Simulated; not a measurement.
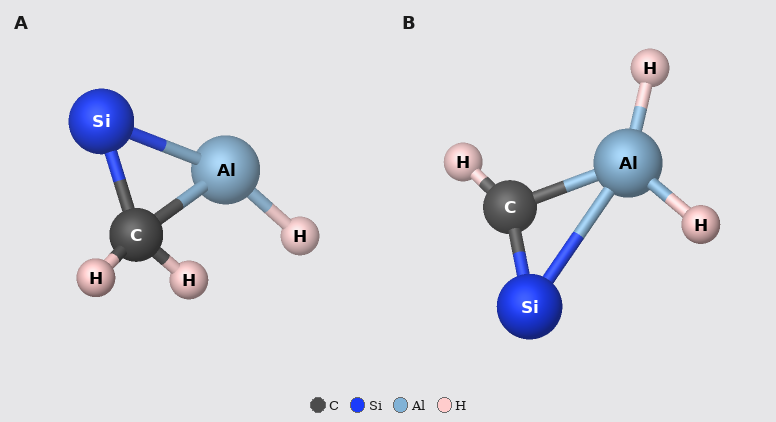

2 stationary structures of one formula. Geometries: PBE-D4/def2-SVP. Electronic energies: PBE-D4/def2-SVP, without zero-point energy. No frequency run is at hand to confirm each as a minimum.

### Rank them by energy, lowest first.

B is lowest (Cs); A lies 2.3 kcal/mol above it (Cs).

Run times: of two timed runs behind this (inputs of 6 atoms), the shorter took 7 s of wall time and the longer 13 s, on 2 threads of Arm Neoverse V1. The hosts were shared with other jobs. The program was a development build.
